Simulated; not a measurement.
# SiH3 (silyl radical) at UB2PLYP/6-31G(d) (spherical functions)

Aim: the electronic atomisation energy of SiH3 (silyl radical) at UB2PLYP/6-31G* (spherical functions), from 3 runs. 

The results are computed with an electronic-structure code.

53 further runs of the same task are left out: 53 set aside as unsound or not needed.

### Step 1. Starting point

SiH3 has 4 atoms, charge 0, and is taken as a doublet. As SMILES, `[SiH3]`. The shape is that of a PBE0-D4/def2-TZVP optimisation.

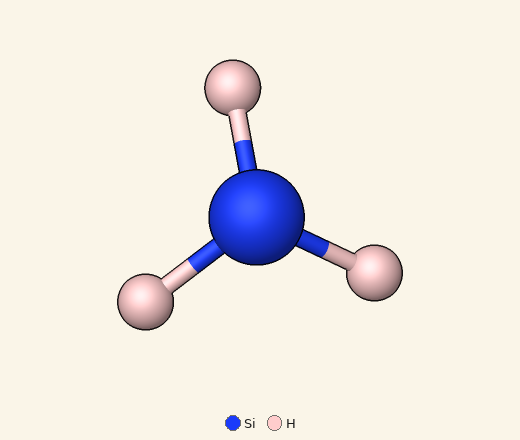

Viewed from a chosen angle; silicon blue, hydrogen pink.

### Step 2. The energy at UB2PLYP/6-31G(d) (spherical functions)

Contents of input.yaml:

```yaml
crystal:
  periodic: [false, false, false]
  atoms:
    - {symbol: Si, position_ang: [0.293780, -0.026900, -0.164030]}
    - {symbol: H, position_ang: [0.559150, 0.665300, 1.123900]}
    - {symbol: H, position_ang: [-0.224040, -1.401650, 0.060130]}
    - {symbol: H, position_ang: [-0.628890, 0.763250, -1.019990]}
basis:
  gaussian: {orbitals: 6-31G_st_-spherical.json}
magnetization: {spin_polarized: true, initial_magnetization: 1}
hamiltonian: {xc: {name: B2PLYP}}
correlation: {frozen_orbitals: {H: 0, Si: 5}}
accuracy: high
```

The basis set 6-31G* is read from a file made from the Basis Set Exchange's data (not shown).

On the command line:

```console
$ dft run input.yaml --threads 1 --pin off --max-ram 3480MiB --events-out events.jsonl --progress --plain --runs-dir runs
```

What it wrote:

```text
Warning: RAYON_NUM_THREADS=1 ignored (pool sized by the plan → 1); use --threads N
Functional definition: B2PLYP
  name "B2PLYP"
  parameter a = 0.53
  parameter c = 0.27
  exchange = (1 - a)*b88_x + a*exact_x
  correlation = (1 - c)*lyp_c + c*(mp2_os + mp2_ss)
454 factors; integrals over basis functions are off by at most 3.5e-9 eV
mean field evaluation 1: about -7919.3895 eV, gradient 3.8e0 eV
mean field evaluation 2: about -7919.4201 eV, gradient 3.8e0 eV
mean field evaluation 4: about -7919.5803 eV, gradient 2.4e-1 eV
mean field evaluation 8: about -7919.5815 eV, gradient 8.1e-3 eV
mean field evaluation 16: about -7919.5815 eV, gradient 2.6e-6 eV
mean field -7919.58147379 eV, -291.0392510767 hartree, gradient 8.9e-8 eV, S^2 0.751999; 0 other end points of the search recorded, 0 dependent functions left out
5 core orbitals not correlated: weight in the atoms' cores, before any rotation towards them, 1.000 or more for the frozen orbitals, at most 0.000 for the correlated occupied ones
reference -7919.58149366 eV, -291.0392518068 hartree; 4, 3 occupied and 15, 16 virtual orbitals, 454 factors
second order -2.36210057 eV of doubles, -0.00000000 eV of singles
Total energy: -7920.21926081 eV, -291.0626893174 hartree
```

Run time: 1.8 s. Hardware: 1 thread of Arm Neoverse V1, shared host; peak memory 0.11 GiB.

### Step 3. The H atom

Contents of in.yaml:

```yaml
crystal:
  periodic: [false, false, false]
  atoms:
    - symbol: H
      position_ang: [0.000000, 0.000000, 0.000000]
basis:
  gaussian:
    orbitals: "6-31G*"
magnetization:
  spin_polarized: true
  initial_magnetization: 1
hamiltonian:
  xc: {name: B2PLYP}
correlation:
  frozen_orbitals: {H: 0}
accuracy: high
```

Run the same way, it converges to -0.49692 Eh (log not shown).

### Step 4. The Si atom, same level

Contents of input.yaml:

```yaml
crystal:
  periodic: [false, false, false]
  atoms:
    - {symbol: Si, position_ang: [0.000000, 0.000000, 0.000000]}
basis:
  gaussian: {orbitals: 6-31G_st_-spherical.json}
total_charge: 0
magnetization: {spin_polarized: true, initial_magnetization: 2}
hamiltonian: {xc: {name: B2PLYP}}
correlation: {frozen_orbitals: {Si: 5}}
accuracy: high
```

The basis set 6-31G* is read from a file made from the Basis Set Exchange's data (not shown).

Run the same way, it converges to -289.22727 Eh (log not shown).

### Step 5. Results

At UB2PLYP/6-31G* (spherical functions), 5 core orbitals frozen:

| quantity | value |
| --- | --- |
| molecule: total energy | -291.06269 Eh |
| molecule: ⟨S²⟩ | 0.752 |
| H atom: total energy | -0.49692 Eh |
| H atom: ⟨S²⟩ | 0.750 |
| Si atom: total energy | -289.22727 Eh |
| Si atom: ⟨S²⟩ | 2.003 |
| electronic atomisation energy | 9.379 eV |

**Reading.** Taking the molecule apart into free atoms costs 9.38 eV (216 kcal/mol), before zero-point energy and without spin-orbit coupling.
